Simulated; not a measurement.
# AlH4NSi: molecular dynamics, part 2 of 2

The plan is to follow the molecule's vibrations and see whether its bonds hold. The start is relaxed first. Runs: 150 steps of 0.5 fs under a Langevin thermostat at 200 K; 150 steps of 0.5 fs under a Nosé-Hoover thermostat at 300 K. SMILES of the start: [NH]1[AlH][SiH2]1.

RKS PBE/def2-SVP.

**6. Snapshots as a file**

Positions (Å) and forces (eV/Å):

```xyz
7
time_fs=9.5 T=67 dE=0.1050
N    -0.320   -0.011   -0.861    0.906   -1.075    0.401
Al    0.512   -1.427    0.016   -0.716    1.308   -0.287
Si    0.005    0.788    0.710   -1.007   -0.157    0.076
H    -0.683    0.338   -1.751   -0.127    0.108   -0.065
H     0.838   -2.943   -0.306    0.054   -0.114   -0.054
H    -1.344    1.289    1.335    0.772   -0.202   -0.069
H     0.953    1.954    0.728    0.117    0.131   -0.003
7
time_fs=19.0 T=133 dE=0.0800
N    -0.283   -0.014   -0.833    0.497   -0.829   -0.090
Al    0.478   -1.424    0.010   -0.319    0.952    0.157
Si    0.006    0.794    0.710    0.291    0.370    0.281
H    -0.683    0.358   -1.680   -0.324    0.223   -0.629
H     0.751   -2.923   -0.345    0.111   -0.361   -0.085
H    -1.306    1.255    1.290    0.023    0.104    0.302
H     0.943    2.030    0.677   -0.280   -0.459    0.065
7
time_fs=28.0 T=109 dE=0.1134
N    -0.234   -0.037   -0.835   -0.967    0.995   -1.121
Al    0.455   -1.410   -0.016    0.523   -0.575    0.859
Si   -0.016    0.807    0.705   -0.141   -0.412    0.963
H    -0.706    0.378   -1.639   -0.001   -0.090   -0.388
H     0.807   -2.904   -0.452   -0.008   -0.009    0.033
H    -1.261    1.314    1.465    0.279   -0.252   -0.320
H     0.903    1.972    0.651    0.315    0.343   -0.026
7
time_fs=37.5 T=164 dE=0.0831
N    -0.245   -0.025   -0.881   -0.700    0.845   -0.224
Al    0.454   -1.415   -0.043    0.261   -0.210    0.325
Si   -0.034    0.806    0.735    0.121   -0.791   -0.440
H    -0.686    0.330   -1.746    0.202   -0.037    0.280
H     0.838   -2.894   -0.585   -0.057    0.228    0.226
H    -1.244    1.312    1.511    0.032   -0.179   -0.211
H     0.912    1.967    0.667    0.141    0.146    0.045
7
time_fs=47.0 T=182 dE=0.1726
N    -0.278    0.001   -0.921    0.259   -0.330    1.406
Al    0.461   -1.449   -0.085   -0.362    1.229   -0.101
Si   -0.041    0.818    0.754    0.069   -1.464   -1.411
H    -0.769    0.287   -1.771   -0.026    0.289   -0.063
H     0.805   -2.942   -0.605   -0.031    0.212    0.186
H    -1.270    1.268    1.509   -0.087   -0.091   -0.047
H     0.865    2.010    0.703    0.179    0.154    0.029
7
time_fs=56.0 T=276 dE=0.1155
N    -0.272    0.018   -0.942    0.157   -0.197    0.951
Al    0.461   -1.430   -0.126   -0.169    0.779    0.110
Si   -0.043    0.804    0.723    0.756   -1.076   -1.180
H    -0.757    0.390   -1.760   -0.026    0.119   -0.189
H     0.850   -2.972   -0.507   -0.127    0.448    0.073
H    -1.307    1.152    1.435   -0.223    0.208    0.140
H     0.915    2.009    0.702   -0.369   -0.281    0.095
7
time_fs=65.5 T=184 dE=0.1498
N    -0.254    0.029   -0.924   -0.555    0.583   -1.410
Al    0.457   -1.385   -0.149    0.211    0.656    1.051
Si   -0.030    0.798    0.651   -0.869   -0.696    1.293
H    -0.709    0.402   -1.768    0.080    0.007    0.028
H     0.868   -2.824   -0.484    0.163   -0.819   -0.305
H    -1.388    1.116    1.394    0.834   -0.032   -0.455
H     0.880    1.966    0.843    0.136    0.302   -0.201
7
time_fs=75.0 T=194 dE=0.1859
N    -0.266    0.043   -0.939   -0.118    0.043   -1.303
Al    0.478   -1.359   -0.133    0.459   -1.122    0.095
Si   -0.010    0.772    0.628    1.070    0.716    1.025
H    -0.674    0.423   -1.797   -0.027    0.069   -0.072
H     0.896   -2.902   -0.589   -0.220    0.692    0.194
H    -1.225    1.251    1.256   -1.131    0.150    0.571
H     0.898    2.003    0.924   -0.033   -0.548   -0.509
```

On run 1: Against a set 200 K the second half averages 198 K with a spread of 50 K. The bonds all hold.

**7. Run 2**

150 steps of 0.5 fs under a Nosé-Hoover thermostat at 300 K, from the relaxed start.

The input, input.yaml:

```yaml
crystal:
  periodic: [false, false, false]
  atoms:
    - { symbol: "N", position_ang: [-0.294269, -0.043231, -0.867532] }
    - { symbol: Al, position_ang: [0.496436, -1.394113, 0.014628] }
    - { symbol: Si, position_ang: [0.000545, 0.771814, 0.71265] }
    - { symbol: H, position_ang: [-0.731497, 0.318291, -1.721193] }
    - { symbol: H, position_ang: [0.895161, -2.900523, -0.323565] }
    - { symbol: H, position_ang: [-1.234891, 1.214635, 1.465269] }
    - { symbol: H, position_ang: [0.929714, 1.965126, 0.674243] }
basis:
  gaussian: { orbitals: def2-SVP }
hamiltonian:
  xc: pbe
md:
  timestep: 0.5
  n_steps: 150
  ensemble: nvt_nose_hoover
  temperature: 300.0
  initial_velocities: maxwell_boltzmann
  seed: 22425
  nose_hoover: { tau: 3.0, chain_length: 1 }
scf:
  lower_state_search: "off"
```

Started as:

```sh
> dft run input.yaml --threads 1 --pin off --max-ram 2048MiB --backend cpu --events-out ev --progress --plain --runs-dir out
```

Output, shortened:

```text
Warning: RAYON_NUM_THREADS=1 ignored (pool sized by the plan → 1); use --threads N
[...]
Functional definition: PBE
[...]
793 factors; their error is unknown
[...]
mean field -16013.89452531 eV, -588.4997691975 hartree, gradient 3.2e-6 eV, S^2 0.000000; 0 other end points of the search recorded, 0 dependent functions left out
[...]
reference -16013.89456271 eV, -588.4997705722 hartree; 19, 19 occupied and 51, 51 virtual orbitals, 793 factors
md step     0: t =     0.00 fs  T =   300.0 K  F+E_penalty+E_count = -16013.89452531 eV  E_kin = 0.193890 eV  conserved = -16013.70063531 eV  (17 SCF iters)
[...]
md step    18: t =     9.00 fs  T =   324.5 K  F+E_penalty+E_count = -16013.72754823 eV  E_kin = 0.209705 eV  conserved = -16013.70027776 eV  (21 SCF iters)
[...]
md step    36: t =    18.00 fs  T =   311.0 K  F+E_penalty+E_count = -16013.49114581 eV  E_kin = 0.200977 eV  conserved = -16013.69922123 eV  (21 SCF iters)
[...]
md step    54: t =    27.00 fs  T =   361.7 K  F+E_penalty+E_count = -16013.45658300 eV  E_kin = 0.233774 eV  conserved = -16013.69838482 eV  (21 SCF iters)
[...]
md step    72: t =    36.00 fs  T =   212.5 K  F+E_penalty+E_count = -16013.62216802 eV  E_kin = 0.137360 eV  conserved = -16013.69952951 eV  (21 SCF iters)
md step    73: t =    36.50 fs  T =   225.9 K  F+E_penalty+E_count = -16013.63153761 eV  E_kin = 0.145994 eV  conserved = -16013.69957625 eV  (21 SCF iters)
md step    74: t =    37.00 fs  T =   251.4 K  F+E_penalty+E_count = -16013.64689513 eV  E_kin = 0.162509 eV  conserved = -16013.69975004 eV  (21 SCF iters)
```

**8. The log goes on: dynamics from the start**

The log, continued, shortened:

```text
md step    75: t =    37.50 fs  T =   284.6 K  F+E_penalty+E_count = -16013.66555683 eV  E_kin = 0.183919 eV  conserved = -16013.70001491 eV  (21 SCF iters)
[...]
md step    94: t =    47.00 fs  T =   264.4 K  F+E_penalty+E_count = -16013.78109289 eV  E_kin = 0.170872 eV  conserved = -16013.70018339 eV  (21 SCF iters)
[...]
md step   113: t =    56.50 fs  T =   284.5 K  F+E_penalty+E_count = -16013.84266957 eV  E_kin = 0.183858 eV  conserved = -16013.70028527 eV  (21 SCF iters)
[...]
md step   132: t =    66.00 fs  T =   306.4 K  F+E_penalty+E_count = -16013.63332737 eV  E_kin = 0.198005 eV  conserved = -16013.69965240 eV  (21 SCF iters)
[...]
md step   149: t =    74.50 fs  T =   195.9 K  F+E_penalty+E_count = -16013.45593652 eV  E_kin = 0.126626 eV  conserved = -16013.69888336 eV  (21 SCF iters)
[...]
md step   150: t =    75.00 fs  T =   195.3 K  F+E_penalty+E_count = -16013.46147139 eV  E_kin = 0.126226 eV  conserved = -16013.69901910 eV  (21 SCF iters)
Total energy: -16013.46150925 eV, -588.4838561510 hartree
Atom 0 at    -0.274998     0.034247    -0.899823 Å, force    -0.928581    -0.087129    -1.373416 eV/Å
Atom 1 at     0.529122    -1.396327     0.046969 Å, force    -0.639727     0.794975    -0.496704 eV/Å
Atom 2 at    -0.010942     0.750070     0.670510 Å, force     0.066481    -0.315766     1.257150 eV/Å
Atom 3 at    -0.924066     0.444882    -1.660234 Å, force     1.127484    -0.960308     1.181349 eV/Å
Atom 4 at     0.288885    -2.950627    -0.028751 Å, force     0.210159    -0.352906    -0.286871 eV/Å
Atom 5 at    -1.172196     0.753571     1.655347 Å, force    -0.029861     0.428584    -0.201117 eV/Å
Atom 6 at     0.843191     1.938183     0.885526 Å, force     0.194046     0.492550    -0.080391 eV/Å
Dipole moment:     0.043391    -0.071071    -0.205840 e Å
Checks for a lower state left out: stability, starts, cluster_reference, orbital_swaps, neighbouring_geometries, increment
```

Wall time 2.3 min (1 thread of Intel Xeon Platinum 8375C at 2.90GHz (Ice Lake), shared host); peak memory 0.12 GiB.

**9. What the atoms did**

One step in 8; energies are changes from step 0:

```tsv
time (fs)	T (K)	potential energy change (meV/atom)	conserved energy change (meV/atom)
0.0	300	0.0	0.00
4.0	263	7.1	0.03
8.0	272	22.0	0.11
12.0	284	46.1	0.28
16.0	335	56.4	0.25
20.0	289	57.5	0.07
24.0	360	57.2	0.07
28.0	418	55.8	0.22
32.0	232	48.3	0.20
36.0	213	38.9	0.16
40.0	330	29.7	0.12
44.0	327	20.3	0.06
48.0	275	13.3	0.02
52.0	329	7.2	0.02
56.0	285	7.9	0.07
60.0	202	15.3	0.11
64.0	259	28.0	0.14
68.0	404	45.6	0.09
72.0	436	50.9	0.05
75.0	195	61.9	0.23
```

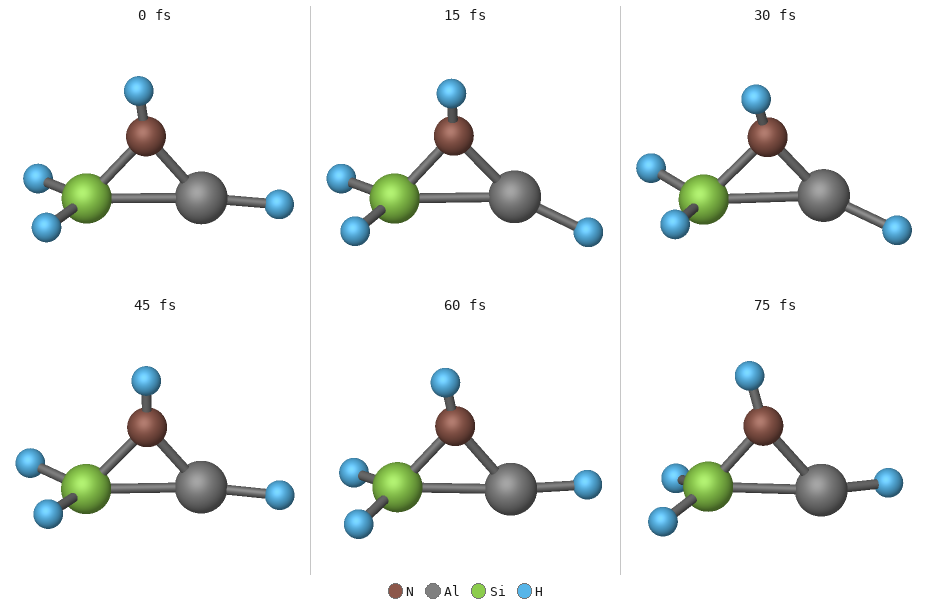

Six frames of the run, seen from a chosen angle. Sticks join atoms within a bonding distance in each frame.

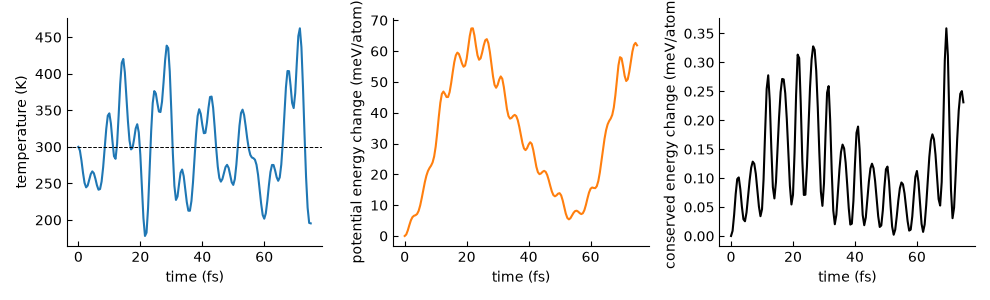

Traces against time; each panel has its own scale. The dashed line is the set temperature.

**10. Frames from the trajectory**

Positions (Å) and forces (eV/Å):

```xyz
7
time_fs=9.5 T=343 dE=0.1804
N    -0.319   -0.011   -0.855    0.515   -1.087   -0.318
Al    0.498   -1.435   -0.004   -0.151    1.023    0.361
Si   -0.002    0.792    0.715   -0.132   -0.376    0.415
H    -0.624    0.268   -1.797   -0.120    0.257    0.206
H     1.152   -2.923   -0.092   -0.314    0.341   -0.249
H    -1.192    1.343    1.485   -0.122   -0.250   -0.138
H     0.903    1.989    0.774    0.323    0.092   -0.277
7
time_fs=19.0 T=331 dE=0.3843
N    -0.329   -0.025   -0.848    0.588   -0.386   -0.649
Al    0.492   -1.471   -0.028   -0.419    2.236    0.734
Si   -0.007    0.823    0.733    0.564   -0.867   -0.091
H    -0.533    0.414   -1.777   -0.003   -0.419    0.604
H     1.394   -2.779    0.082   -0.220   -0.219   -0.462
H    -1.241    1.381    1.399   -0.037    0.046   -0.028
H     1.040    1.974    0.700   -0.474   -0.392   -0.108
7
time_fs=28.0 T=418 dE=0.3903
N    -0.299   -0.078   -0.847   -0.271    1.469   -1.343
Al    0.475   -1.448   -0.033    0.414    0.738    0.886
Si   -0.004    0.826    0.752   -0.517   -1.873   -0.536
H    -0.542    0.479   -1.727    0.290   -1.204    1.090
H     1.470   -2.730   -0.085   -0.470    0.083   -0.255
H    -1.302    1.423    1.266    0.212    0.061    0.090
H     1.018    1.859    0.522    0.340    0.726    0.068
7
time_fs=37.5 T=285 dE=0.2290
N    -0.274   -0.093   -0.851   -0.856    1.436   -1.356
Al    0.469   -1.412   -0.017    0.604   -0.230    0.857
Si   -0.004    0.798    0.753    0.260   -0.047   -1.040
H    -0.591    0.317   -1.768    0.317   -0.435    0.980
H     1.303   -2.710   -0.343   -0.075   -0.321    0.011
H    -1.266    1.484    1.226   -0.004   -0.139    0.220
H     0.991    1.945    0.465   -0.246   -0.263    0.329
7
time_fs=47.0 T=264 dE=0.1134
N    -0.277   -0.056   -0.869   -0.423    0.266   -0.784
Al    0.482   -1.393    0.017    0.404   -0.722   -0.152
Si   -0.002    0.771    0.727   -0.308    0.449   -0.526
H    -0.654    0.210   -1.811    0.313    0.067    0.971
H     1.038   -2.830   -0.516   -0.176    0.285    0.331
H    -1.229    1.411    1.353   -0.049   -0.316    0.113
H     0.919    1.964    0.629    0.240   -0.028    0.048
7
time_fs=56.0 T=285 dE=0.0552
N    -0.284   -0.028   -0.877   -0.380    0.289   -0.916
Al    0.500   -1.391    0.038   -0.203    0.215   -0.319
Si   -0.007    0.763    0.696   -0.059    0.228    0.380
H    -0.720    0.335   -1.770    0.501   -0.391    1.061
H     0.795   -2.851   -0.460    0.130   -0.349    0.006
H    -1.226    1.166    1.510    0.071    0.009   -0.121
H     0.970    1.919    0.774   -0.059   -0.001   -0.091
7
time_fs=65.5 T=276 dE=0.2534
N    -0.284   -0.004   -0.881   -0.668    0.584   -1.379
Al    0.514   -1.390    0.049   -0.322   -0.643   -0.643
Si   -0.013    0.759    0.673    0.637    0.103    1.163
H    -0.790    0.487   -1.686    0.742   -1.045    0.998
H     0.582   -3.004   -0.325    0.107    0.664    0.080
H    -1.190    0.904    1.598   -0.131    0.405   -0.048
H     0.999    1.887    0.867   -0.365   -0.068   -0.172
7
time_fs=75.0 T=195 dE=0.4331
N    -0.275    0.034   -0.900   -0.929   -0.087   -1.373
Al    0.529   -1.396    0.047   -0.640    0.795   -0.497
Si   -0.011    0.750    0.670    0.067   -0.316    1.257
H    -0.924    0.445   -1.660    1.127   -0.960    1.181
H     0.289   -2.951   -0.029    0.210   -0.353   -0.287
H    -1.172    0.754    1.655   -0.030    0.429   -0.201
H     0.843    1.938    0.885    0.194    0.493   -0.080
```

On run 2: Against a set 300 K the second half averages 303 K with a spread of 60 K. A thermostat time of 3 fs is as short as the fastest vibrations or shorter, so the thermostat can drive swings of its own. The conserved energy strays from its start by at most 0.36 meV/atom, 1.3 % of the mean kinetic energy, so a step of 0.5 fs is short enough over this time. No bond forms or breaks.

**11. Outcome**

This closing draws on all 2 parts.

| quantity | value |
| --- | --- |
| relaxation of the start | 8 moves, 1.018 eV lower |
| run 1: length | 150 steps of 0.5 fs |
| run 1: temperature, first and last step | 171 and 194 K |
| run 1: temperature, second half | mean 198 K, from 96 to 322 K |
| run 1: potential energy, second half | +23 meV/atom from this run's first step |
| run 1: bonds formed or broken | 0 |
| run 2: length | 150 steps of 0.5 fs |
| run 2: temperature, first and last step | 300 and 195 K |
| run 2: temperature, second half | mean 303 K, from 195 to 462 K |
| run 2: potential energy, second half | +26 meV/atom from this run's first step |
| run 2: largest change of the conserved energy | 0.36 meV/atom |
| run 2: bonds formed or broken | 0 |

In words: Mean temperatures of the second halves: 198 K, 303 K. No bond formed or broke in any run. Averages from a run of 75 fs with 7 atoms are rough. The nuclei move classically, without zero-point motion, which matters most for hydrogen.
